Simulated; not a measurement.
# Structure of ZrPbO₃

ZrPbO₃, trigonal, space group R3̄c (No. 167), with a = 5.842 Å and c = 14.160 Å. Cell and atoms were relaxed with PBEsol.

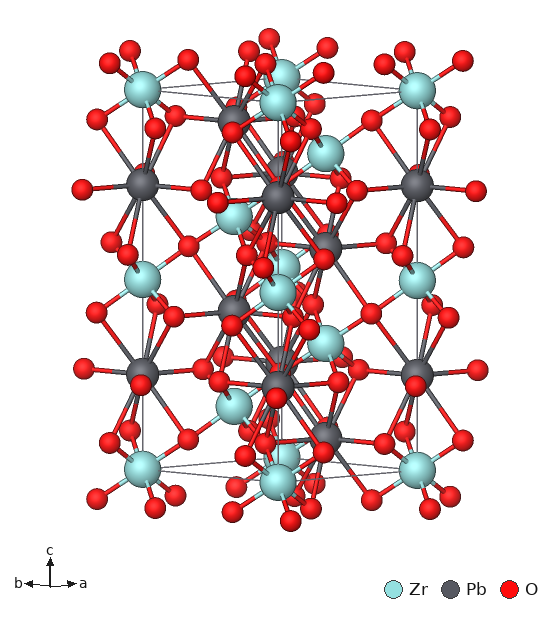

Thin lines mark the conventional cell. Atoms beyond the cell are drawn where they complete the neighbours of those inside.

**By how many O atoms is Zr surrounded, and in which shape?** Six O, at the corners of an octahedron, 2.09 Å away.

**How many O atoms surround each Pb, and how far away?** Nine O, three at 2.53 Å and six at 2.93 Å.

**And seen from O: to which atoms is it bound?** To three Pb and two Zr.

The structure was constructed for the calculation and doesn't come from an experiment.

The run (cell relaxation, PBEsol, ZrPbO3, 10 atoms, k-mesh 8×8×8, cutoff 420 eV) took 28 s on 8 threads of Arm Neoverse V2, shared host.
